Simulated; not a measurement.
Run report: Lu, molecular dynamics (part 1 of 3)

- system: Lu (4 atoms in the cell)
- method: DFT, cam_b3lyp, plane waves, PAW

The structure is a cell in which some sites were substituted by a generator. The run did not end well. Figures and captions count atoms from 1; the log counts them from 0 in places.

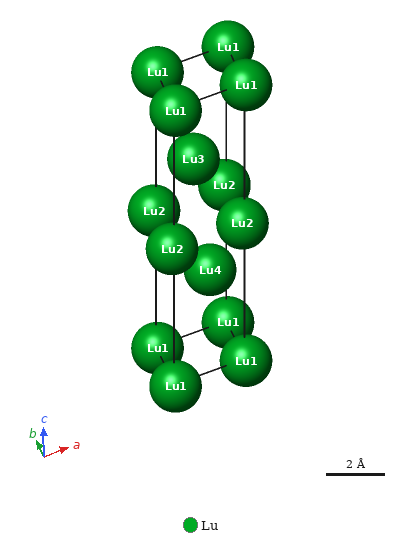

Fig. 1: The structure as given in the input (spheres-only view of the cell of the calculation, set on other vectors, seen at an oblique angle; atoms are numbered from 1 in the order of the input).

## Input
```yaml
crystal:
  lattice:
    - [1.615089, 2.801766, -0.000185]
    - [-1.619796, 2.804484, 0.001392]
    - [-0.005105, 0.002257, 10.502711]
  atoms:
    - { symbol: Lu, position: [0.977057, 0.021956, 0.991843] }
    - { symbol: Lu, position: [0.012198, 0.974797, 0.492945] }
    - { symbol: Lu, position: [0.341328, 0.354183, 0.743503] }
    - { symbol: Lu, position: [0.671385, 0.678132, 0.263635] }
kpoints:
  mp_grid: { grid: [5, 5, 2] }
magnetization:
  spin_polarized: false
scf:
  occupations: { method: fermi_dirac, width: 0.1 }
hamiltonian:
  pseudopotentials: { kind: paw }
  xc: cam_b3lyp
basis:
  ecutwfc: 420
md:
  timestep: 1.0
  n_steps: 60
  ensemble: nve
  temperature: 100.0
  initial_velocities: maxwell_boltzmann
  seed: 932347
```

Machine: 2 threads of an x86-64 CPU, shared host.

Launched with:
```bash
dft run input.yaml --threads 2 --pin off --max-ram 2560MiB --backend cpu --events-out ev --progress --plain --runs-dir out
```

## Output
```
Warning: md: disabling space-group detection — thermal motion breaks the input geometry's symmetry, so no spatial operation reduces the k-mesh or symmetrises the density; time reversal is kept, so that k and −k are solved as one point where they differ and the mesh holds both, and exact exchange and, on two spinor components, a DFT+U term hold to it where the run has them: on two components no moment then forms, and a state that bears one, which a typed moment (crystal.atoms[].spin; refused beside efield: under a hybrid functional) reaches, can lie lower, under hf by electronvolts; crystal.symmetry.detect: false (a key that needs symmetry detection or time reversal refuses this as the deck is read) with time_reversal: false beside it drops time reversal too
Engine: dft, x86_64-unknown-linux-gnu
Pseudopotentials: kind: paw
Pseudopotential: Lu, paw, valence charge 25, recommended cutoff 420 eV (normal), Lu.paw
Functional definition: CAM-B3LYP
  parameter alpha = 0.19
  parameter beta = 0.46
  parameter omega = 0.33/bohr
  parameter ac = 0.81
  exchange = (1 - alpha - beta)*b88_x + beta*b88_x_sr(omega) + alpha*exact_x + beta*exact_x_lr(omega)
  correlation = (1 - ac)*vwn5_c + ac*lyp_c
Crystal: 4 atoms, lattice volume = 95.236 Å³
Basis set: ecut = 420 eV, 1907 PW (Γ), exchange–correlation on 48×48×144 points (8 copies of the dense FFT grid, shifted against one another)
Bands: 60, of which v1, the nominal top of the filled ones, is band 50 counted from 1 (49 counted from 0)
Symmetry: 1 space group operations
k-points: 26 of 50 (time reversal used)
Non-local potential: Lu, projectors of the file, l = 0: 3, l = 1: 2, l = 2: 2, l = 3: 3
PAW form: soft (Blöchl's): semilocal exchange-correlation on the pseudo side does not see the compensation charge
PAW frozen core: Lu, regenerated for the run's functional, and the local potential with it (the file was generated under x = pbe(κ = 0.804, μ = 0.2195149727645171), c = pbe(β = 0.06672455060314922))
PAW one-centre angular grid: Lu, 590 points (default); XC on 64 Gauss nodes
Initial density: superposition of atomic densities (neutral atoms: chi_scale 0, normalization atom), corrected by the library's trained network
Initial wavefunctions: pseudopotential atomic-orbital guess
Functional: x = b88, c = 0.19 vwn5 + 0.81 lyp, warm-up for x = b88 + 0.19 (exact − b88) at short range (ω = 0.6236096211265042 Å⁻¹) + 0.65 (exact − b88) at long range (ω = 0.6236096211265042 Å⁻¹), c = 0.19 vwn5 + 0.81 lyp
SCF iter   1: F=—  HF=-59094.584836 eV  |F-HF|=—  |Δ(HF+E_count)|=         —  Δρ=5.34e-3  dr2=7.31e-2  ethr=1.77e-3  ⟨swp⟩=5.7  Hψ=6199  notcnv=0
preconditioner: auto → Kerker (q_TF=auto, 2.751 Å⁻¹)  [metal: Δε(μ)=0.013 eV  Ē_g=12.314 eV  σ=0.100 eV  W_gap=0.03  n_scr=38 (ndim 8)  ℏωp=36.5 eV  f_vac=0.000  D(μ)=5.43/eV (n_scr^D=52)]
SCF iter   2: F=—  HF=-59094.584373 eV  |F-HF|=—  |Δ(HF+E_count)|=   4.63e-4  Δρ=3.41e-3  dr2=1.34e-2  ethr=7.31e-5  ⟨swp⟩=3.0  Hψ=2994  notcnv=0
SCF iter   3: F=—  HF=-59094.586834 eV  |F-HF|=—  |Δ(HF+E_count)|=   2.46e-3  Δρ=1.89e-3  dr2=3.87e-3  ethr=1.34e-5  ⟨swp⟩=3.9  Hψ=3814  notcnv=0
SCF iter   4: F=—  HF=-59094.587119 eV  |F-HF|=—  |Δ(HF+E_count)|=   2.85e-4  Δρ=9.51e-4  dr2=1.34e-3  ethr=3.87e-6  ⟨swp⟩=4.0  Hψ=3921  notcnv=0
SCF iter   5: F=—  HF=-59094.587584 eV  |F-HF|=—  |Δ(HF+E_count)|=   4.64e-4  Δρ=5.33e-4  dr2=4.18e-4  ethr=1.34e-6  ⟨swp⟩=4.0  Hψ=4179  notcnv=0
iter 6 solved again at ethr=2.45e-8 eV; its pass at ethr=4.18e-7 eV (dr2=2.45e-5 eV) is discarded
SCF iter   6: F=—  HF=-59094.587400 eV  |F-HF|=—  |Δ(HF+E_count)|=   1.83e-4  Δρ=1.49e-4  dr2=2.43e-5  ethr=2.45e-8  ⟨swp⟩=2.8  Hψ=7298  notcnv=0
SCF iter   7: F=—  HF=-59094.587392 eV  |F-HF|=—  |Δ(HF+E_count)|=   8.50e-6  Δρ=1.08e-4  dr2=6.28e-6  ethr=2.43e-8  ⟨swp⟩=4.0  Hψ=4994  notcnv=0
SCF iter   8: F=—  HF=-59094.587394 eV  |F-HF|=—  |Δ(HF+E_count)|=   2.63e-6  Δρ=2.72e-5  dr2=5.88e-7  ethr=6.28e-9  ⟨swp⟩=4.0  Hψ=4135  notcnv=0
SCF iter   9: F=—  HF=-59094.587395 eV  |F-HF|=—  |Δ(HF+E_count)|=   2.83e-7  Δρ=1.34e-5  dr2=1.78e-7  ethr=5.88e-10  ⟨swp⟩=4.0  Hψ=4093  notcnv=0
SCF iter  10: F=—  HF=-59094.587395 eV  |F-HF|=—  |Δ(HF+E_count)|=   2.59e-7  Δρ=1.51e-5  dr2=3.46e-7  ethr=1.78e-10  ⟨swp⟩=4.0  Hψ=4952  notcnv=0  recentre
SCF iter  11: F=—  HF=-59094.587395 eV  |F-HF|=—  |Δ(HF+E_count)|=   2.01e-7  Δρ=5.11e-6  dr2=2.00e-8  ethr=1.78e-10  ⟨swp⟩=4.0  Hψ=4711  notcnv=0
SCF iter  12: F=—  HF=-59094.587395 eV  |F-HF|=—  |Δ(HF+E_count)|=   6.26e-9  Δρ=9.73e-7  dr2=9.19e-10  ethr=2.00e-11  ⟨swp⟩=4.0  Hψ=3873  notcnv=0
SCF iter  13: F=—  HF=-59094.587395 eV  |F-HF|=—  |Δ(HF+E_count)|=  6.33e-10  Δρ=7.08e-7  dr2=3.63e-10  ethr=1.63e-12 (applied; sched 1.00e-12)  ⟨swp⟩=4.0  Hψ=4831  notcnv=0
SCF iter  14: F=-59094.587395 eV  HF=-59094.587395 eV  |F-HF|=6.11e-10  |Δ(HF+E_count)|=  1.67e-10  Δρ=4.69e-7  dr2=2.94e-10  ethr=1.53e-12 (applied; sched 1.00e-12)  ⟨swp⟩=4.0  Hψ=4539  notcnv=0
SCF 1 converged in 14 iterations: F = -59094.587395 eV  dr2 = 2.94e-10
  greatest PAW one-centre occupation: 0.999 electrons in one spin orbital (limit 2), on the Lu atom at site 1 (counted from 0), in its partial waves of l = 0
Initial density: handed on by an earlier stage of this run
Initial wavefunctions: those handed on with the density
Functional: x = b88 + 0.19 (exact − b88) at short range (ω = 0.6236096211265042 Å⁻¹) + 0.65 (exact − b88) at long range (ω = 0.6236096211265042 Å⁻¹), c = 0.19 vwn5 + 0.81 lyp
Exchange kernel: α = 0.1900 at short range, 0.6500 at long range (ω = 0.6236 Å⁻¹), several ranges, Wigner–Seitz truncation, v(0) = 6205.9320 eV·Å³, q-mesh 5×5×2, nearest image of the exchange supercell L = 16.17 Å, pair-density grid 18×18×54, without the augmentation charges, whose exchange is taken in its separable form by FFT convolution over the k-point mesh (sized by the pseudopotential files, none under that of scf.exx.ecutfock_ratio: 2, 20×20×72 at the most), smooth part of the exact exchange by density-matrix convolution
Frozen-core exchange: fock
iter 1 solved again at ethr=4.53e-5 eV; its pass at ethr=1.00e-1 eV (dr2=4.53e-2 eV) is discarded
SCF iter   1: F=—  HF=-58974.072451 eV  |F-HF|=—  |Δ(HF+E_count)|=         —  Δρ=1.21e-2  dr2=1.70e-1  ethr=4.53e-5  ⟨swp⟩=5.0  Hψ=8951  notcnv=0
eigensolver tolerance schedule calibrated: the retry pair's looser diagonalisation under-reported the residual by θ = 0.42 (0.13/decade); ethr = c·dr2/N_el runs at the constant in force after the calibration composes with the one it found (an armed cap, an earlier calibration), c = 6.3e-2
preconditioner: auto → Kerker (q_TF=auto, 2.751 Å⁻¹)  [metal: Δε(μ)=0.008 eV  Ē_g=17.344 eV  σ=0.100 eV  W_gap=0.02  n_scr=38 (ndim 8)  ℏωp=36.5 eV  f_vac=0.000  D(μ)=2.73/eV (n_scr^D=12)]
SCF iter   2: F=—  HF=-58974.106091 eV  |F-HF|=—  |Δ(HF+E_count)|=   3.36e-2  Δρ=6.36e-3  dr2=9.68e-2  ethr=4.53e-5  ⟨swp⟩=4.0  Hψ=5272  notcnv=0
SCF iter   3: F=—  HF=-58974.113481 eV  |F-HF|=—  |Δ(HF+E_count)|=   7.39e-3  Δρ=5.18e-3  dr2=6.23e-2  ethr=3.42e-5  ⟨swp⟩=4.0  Hψ=4734  notcnv=0
SCF iter   4: F=—  HF=-58974.156084 eV  |F-HF|=—  |Δ(HF+E_count)|=   4.26e-2  Δρ=2.92e-3  dr2=1.95e-2  ethr=2.21e-5  ⟨swp⟩=4.0  Hψ=3306  notcnv=0
SCF iter   5: F=—  HF=-58974.160878 eV  |F-HF|=—  |Δ(HF+E_count)|=   4.79e-3  Δρ=1.36e-3  dr2=9.18e-3  ethr=9.87e-6  ⟨swp⟩=3.4  Hψ=3132  notcnv=0
SCF iter   6: F=—  HF=-58974.165084 eV  |F-HF|=—  |Δ(HF+E_count)|=   4.21e-3  Δρ=1.13e-3  dr2=7.33e-3  ethr=4.44e-6  ⟨swp⟩=4.0  Hψ=4225  notcnv=0
SCF iter   7: F=—  HF=-58974.166902 eV  |F-HF|=—  |Δ(HF+E_count)|=   1.82e-3  Δρ=8.55e-4  dr2=5.77e-3  ethr=3.61e-6  ⟨swp⟩=4.0  Hψ=3890  notcnv=0
SCF iter   8: F=—  HF=-58974.168445 eV  |F-HF|=—  |Δ(HF+E_count)|=   1.54e-3  Δρ=6.17e-4  dr2=2.32e-3  ethr=2.91e-6  ⟨swp⟩=4.0  Hψ=3205  notcnv=0
SCF iter   9: F=—  HF=-58974.170395 eV  |F-HF|=—  |Δ(HF+E_count)|=   1.95e-3  Δρ=5.08e-4  dr2=1.00e-3  ethr=9.05e-7  ⟨swp⟩=4.0  Hψ=3542  notcnv=0
SCF iter  10: F=—  HF=-58974.171511 eV  |F-HF|=—  |Δ(HF+E_count)|=   1.12e-3  Δρ=4.92e-4  dr2=7.20e-4  ethr=3.08e-7  ⟨swp⟩=4.0  Hψ=4578  notcnv=0
SCF iter  11: F=—  HF=-58974.172144 eV  |F-HF|=—  |Δ(HF+E_count)|=   6.33e-4  Δρ=4.86e-4  dr2=3.65e-4  ethr=2.80e-7  ⟨swp⟩=4.0  Hψ=4741  notcnv=0
SCF iter  12: F=—  HF=-58974.172157 eV  |F-HF|=—  |Δ(HF+E_count)|=   1.26e-5  Δρ=2.63e-4  dr2=4.22e-4  ethr=1.57e-7  ⟨swp⟩=4.0  Hψ=4895  notcnv=0
SCF iter  13: F=—  HF=-58974.172247 eV  |F-HF|=—  |Δ(HF+E_count)|=   9.02e-5  Δρ=1.82e-4  dr2=3.39e-4  ethr=1.57e-7  ⟨swp⟩=3.1  Hψ=3243  notcnv=0
SCF iter  14: F=—  HF=-58974.172271 eV  |F-HF|=—  |Δ(HF+E_count)|=   2.43e-5  Δρ=1.31e-4  dr2=2.10e-4  ethr=1.57e-7  ⟨swp⟩=3.1  Hψ=3059  notcnv=0
SCF iter  15: F=-58974.172239 eV  HF=-58974.172275 eV  |F-HF|=3.52e-5  |Δ(HF+E_count)|=   3.27e-6  Δρ=7.96e-5  dr2=4.41e-5  ethr=1.20e-7  ⟨swp⟩=3.2  Hψ=3005  notcnv=0
SCF 2 stopped early in 15 iterations: F = -58974.172239 eV  dr2 = 4.41e-5
[... from here on the iterations of each SCF are left out, up to the last one ...]
  Residual-converged pass: ⟨swp⟩=5.1  Hψ=6091  notcnv=0  max |occ|·‖R‖ = 4.8e-6 eV (tolerance 6.7e-6 eV)  dr2=4.43e-5  dr2_onsite=2.13e-6  max |Δocc| = 2.0e-8
hybrid outer 1: dexx = +6.336e-1 eV, tail = 6.34e-1 eV
Exchange kernel: α = 0.1900 at short range, 0.6500 at long range (ω = 0.6236 Å⁻¹), several ranges, Wigner–Seitz truncation, v(0) = 6205.9320 eV·Å³, q-mesh 5×5×2, nearest image of the exchange supercell L = 16.17 Å, pair-density grid 18×18×54, without the augmentation charges, whose exchange is taken in its separable form by FFT convolution over the k-point mesh (sized by the pseudopotential files, none under that of scf.exx.ecutfock_ratio: 2, 20×20×72 at the most), smooth part of the exact exchange by density-matrix convolution
Frozen-core exchange: fock
preconditioner: auto → Kerker (q_TF=auto, 2.751 Å⁻¹)  [metal: Δε(μ)=0.158 eV  Ē_g=17.050 eV  σ=0.100 eV  W_gap=0.38  n_scr=38 (ndim 8)  ℏωp=36.5 eV  f_vac=0.000  D(μ)=1.43/eV (n_scr^D=4)]
SCF 3 stopped early in 8 iterations: F = -58974.194565 eV  dr2 = 1.27e-6
  Residual-converged pass: ⟨swp⟩=4.0  Hψ=5298  notcnv=0  max |occ|·‖R‖ = 6.4e-6 eV (tolerance 6.7e-6 eV)  dr2=1.28e-6  dr2_onsite=5.36e-7  max |Δocc| = 4.9e-10
hybrid outer 2: dexx = +1.103e-3 eV, tail = 6.64e-5 eV, Δε = 3.48e-2 eV (about 4.80e-3 eV left of the loop's levels), ΔF = 3.60e-2 eV/Å (tail 3.26e-2)
Exchange kernel: α = 0.1900 at short range, 0.6500 at long range (ω = 0.6236 Å⁻¹), several ranges, Wigner–Seitz truncation, v(0) = 6205.9320 eV·Å³, q-mesh 5×5×2, nearest image of the exchange supercell L = 16.17 Å, pair-density grid 18×18×54, without the augmentation charges, whose exchange is taken in its separable form by FFT convolution over the k-point mesh (sized by the pseudopotential files, none under that of scf.exx.ecutfock_ratio: 2, 20×20×72 at the most), smooth part of the exact exchange by density-matrix convolution
Frozen-core exchange: fock
preconditioner: auto → Kerker (q_TF=auto, 2.751 Å⁻¹)  [metal: Δε(μ)=0.161 eV  Ē_g=17.054 eV  σ=0.100 eV  W_gap=0.38  n_scr=38 (ndim 8)  ℏωp=36.5 eV  f_vac=0.000  D(μ)=1.40/eV (n_scr^D=4)]
SCF 4 stopped early in 8 iterations: F = -58974.194813 eV  dr2 = 2.50e-8
  Residual-converged pass: ⟨swp⟩=3.8  Hψ=4176  notcnv=0  max |occ|·‖R‖ = 6.7e-6 eV (tolerance 6.7e-6 eV)  dr2=2.52e-8  dr2_onsite=1.05e-8  max |Δocc| = 2.7e-11
hybrid outer 3: dexx = +1.911e-5 eV, tail = 1.14e-6 eV, Δε = 3.31e-3 eV (about 6.63e-4 eV left of the loop's levels), ΔF = 1.53e-3 eV/Å (tail 4.25e-3)
Exchange kernel: α = 0.1900 at short range, 0.6500 at long range (ω = 0.6236 Å⁻¹), several ranges, Wigner–Seitz truncation, v(0) = 6205.9320 eV·Å³, q-mesh 5×5×2, nearest image of the exchange supercell L = 16.17 Å, pair-density grid 18×18×54, without the augmentation charges, whose exchange is taken in its separable form by FFT convolution over the k-point mesh (sized by the pseudopotential files, none under that of scf.exx.ecutfock_ratio: 2, 20×20×72 at the most), smooth part of the exact exchange by density-matrix convolution
Frozen-core exchange: fock
preconditioner: auto → Kerker (q_TF=auto, 2.751 Å⁻¹)  [metal: Δε(μ)=0.161 eV  Ē_g=17.055 eV  σ=0.100 eV  W_gap=0.38  n_scr=38 (ndim 8)  ℏωp=36.5 eV  f_vac=0.000  D(μ)=1.39/eV (n_scr^D=4)]
SCF 5 converged in 7 iterations: F = -58974.194817 eV  dr2 = 2.53e-9
  Residual-converged pass: ⟨swp⟩=4.0  Hψ=4500  notcnv=0  max |occ|·‖R‖ = 1.2e-6 eV (tolerance 1.3e-6 eV)  dr2=2.48e-9  dr2_onsite=9.03e-11  max |Δocc| = 2.0e-12
hybrid outer 4: dexx = +1.912e-7 eV, tail = 1.55e-8 eV, Δε = 2.49e-4 eV (about 5.20e-5 eV left of the loop's levels), ΔF = 2.68e-4 eV/Å (tail 4.16e-4)
```

Run time: the run behind this (4 atoms in its input) was stopped at its time limit after 39 min of wall time on 2 threads (processor not recorded). The program was a development build.
